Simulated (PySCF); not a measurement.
## Electronic structure of C2H8ClO3Si2 (SMILES CO[Si](Cl)(C[SiH3])O[O]) (doublet) in real space

The calculation's input:

```
{"job": {"kind": "epr"}, "charge": 0, "multiplicity": 2}
Si     0.811985    -0.229747    -0.359927
C      0.643488     1.498379     0.224385
Si    -1.120488     1.985349     0.703629
Cl     2.698023    -1.020105    -0.145181
O     -0.290972    -1.194854     0.357482
C     -0.438657    -2.591911     0.270617
O      0.455907    -0.321574    -2.059122
O      1.143773     0.583713    -2.721244
H      1.001942     2.145867    -0.593714
H      1.311500     1.662202     1.085672
H     -1.536473     1.268465     1.942789
H     -2.062379     1.652368    -0.405261
H     -1.168528     3.457539     0.954500
H     -1.100861    -2.921194     1.083557
H      0.531791    -3.104710     0.375871
H     -0.889929    -2.880184    -0.692336
```

Command:

```sh
OMP_NUM_THREADS=1 python cluster_run.py task.json out
```

Geometry: PBE0-D3(BJ)/def2-SVP.

Method: PySCF, UKS B3LYP, IGLO-III on C Cl O Si, pcH-1 on H, non-relativistic, mean-field spin-orbit, GIAO.

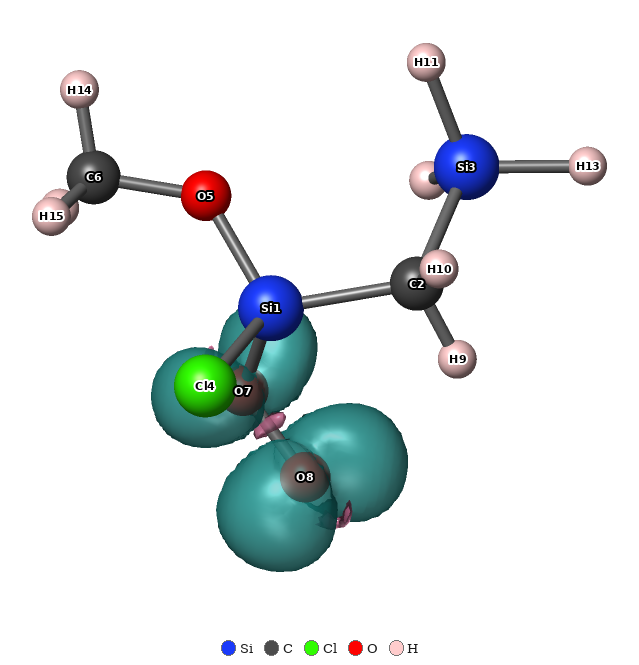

Figure 1. Isosurfaces of the spin density (α minus β) at +0.015 (teal) and −0.015 e/Å³ (pink), seen at an oblique angle.

Question: Which atoms carry the spin?

Answer: The unpaired spin (1 electron) lies mostly on O8 (about 0.7) and O7 (about 0.3), in electrons by Hirshfeld's partition.

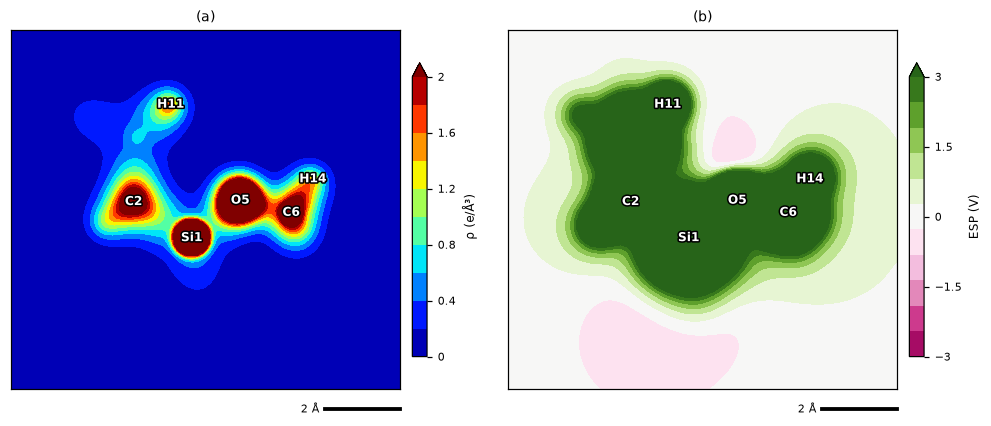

Figure 2. (a) electron density; (b) electrostatic potential on the plane of atoms Si1, O5 and C6.

Question: Read the bonding off the picture.

Answer: The plane passes through Si, C, O and H nuclei. C–O (1.41 Å): the density is about 2 e/Å³ at the midpoint, with its minimum of 1.7 e/Å³ about 0.5 Å from C. Si–O (1.63 Å): ρ is about 1.2 e/Å³ halfway. C–Si (1.83 Å): ρ at the midpoint is about 1 e/Å³. C–H (1.10 Å): ρ at the midpoint is about 2 e/Å³. In this plane, outside the dense part of the molecule, the potential is most negative (−0.8 V) near O5.

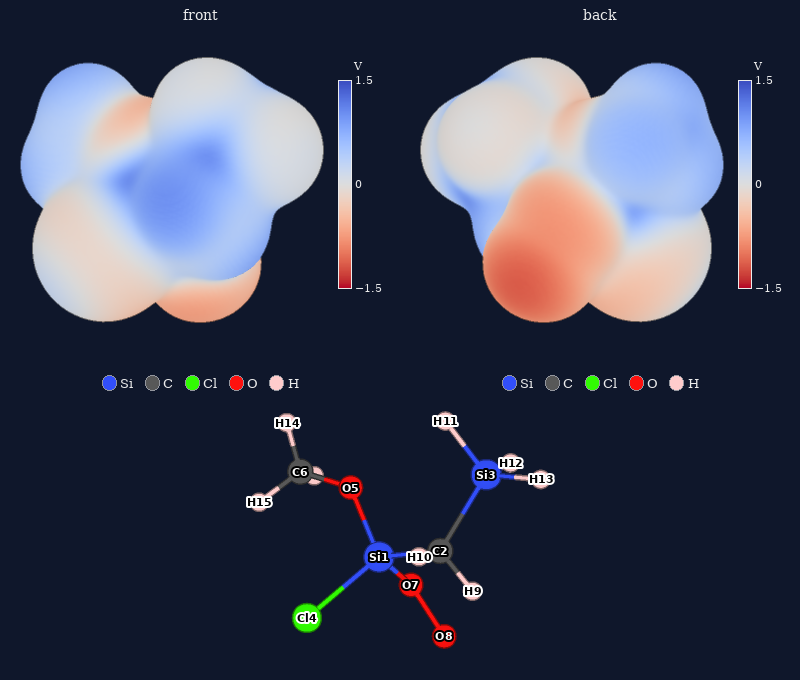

Figure 3. The molecular electrostatic potential painted on the density surface at 0.001 e/bohr³, seen from the front and from behind; the colour scale runs from red (negative) to blue (positive). The bare structure is drawn below in the same view.

Question: Which sites attract a positive test charge, and which a negative one?

Answer: A positive charge is drawn to the negative regions and a negative charge to the positive ones. The most negative region (about −1.1 V) lies over O8, the most positive (about +1.0 V) over Si1, Si3 and H10. O8 is a likely acceptor of a hydrogen bond.

The PySCF run behind this (16 atoms in its input) needed 84 s of wall time on one thread of AMD EPYC 9R45, with a peak memory of 1.7 GiB. The host was shared, so the time is rough.
